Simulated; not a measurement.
The input:

```
crystal:
  lattice:
    - [-4.0e-06, 3.788309, -0.035959]
    - [3.7632, -4.0e-06, -0.012666]
    - [1.903813, 1.957222, -6.517762]
  atoms:
    - { symbol: Zr, position: [0.000763, 0.001367, 0.987226] }
    - { symbol: Se, position: [0.392507, 0.417749, 0.263607] }
    - { symbol: Se, position: [0.591621, 0.671381, 0.714338] }
    - { symbol: Co, position: [0.837324, 0.354761, 0.475953], spin: 3.0 }
    - { symbol: Co, position: [0.246953, 0.868011, 0.498137], spin: 3.0 }
kpoints:
  mp_grid: { grid: [5, 5, 3], shift: [0.0, 0.5, 0.0] }
magnetization:
  spin_polarized: true
scf:
  occupations: { method: fermi_dirac }
  lower_state_search: "off"
  max_iter: 200
hamiltonian:
  pseudopotentials: { kind: paw }
  xc: pbe
  hubbard:
    projectors: all-electron-ortho-atomic
    sites: [{ species: Co, l: d, u_eff: 6.01 }]
    double_counting: amf
basis:
  ecutwfc: 420
  fft_grid_basis: typed
output:
  forces: true
  stress: true
  eigenvalues: true
  bader: true
  populations: true
  elf: true
  write_potential: true
  volumetric_format: npy
  dos:
    e_range: [-12, 8]
    de: 0.05
    projected: { site_lists: { Co: [Co], Se: [Se], Zr: [Zr] } }
  write_density: true
checkpoint:
  read: saved_state
```

Command:
```bash
dft run input.yaml --threads 1 --pin off --max-ram 2560MiB --backend cpu --events-out ev --progress --plain --runs-dir out
```

How will the Co d shell be filled?

Counting eigenvalues over 0.6 as filled, Co (atom A) has 8 filled d states (d⁸), 4 up and 4 down; the eigenvalues sum to 7.8; Co (atom B) has 8 filled d states (d⁸), 4 up and 4 down; the eigenvalues sum to 7.8. The small eigenvalues come from mixing with neighbours' orbitals.

The structure was built from a prototype or by substitution, so it need not be a known phase. The atoms aren't at rest in this cell (largest force 5.4 eV/Å), so the relaxed material can differ. Some starting moments didn't survive the run. The cell is at 7 GPa in this functional.

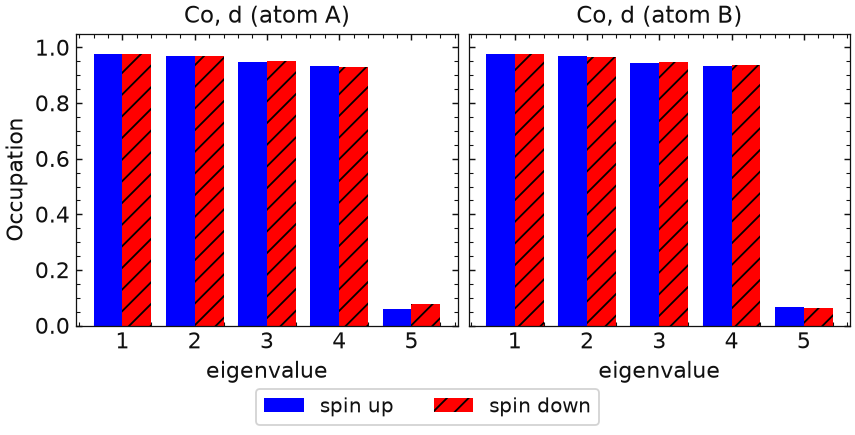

Eigenvalues of the local occupation matrix of the d shell, one panel for each unlike atom (Löwdin-orthogonalised atomic projectors).

The run behind this (5 atoms in its input) took 4.6 min on one thread of AMD EPYC 7R43 (Zen 3). The host was shared, so the time is rough. The program was a development build.
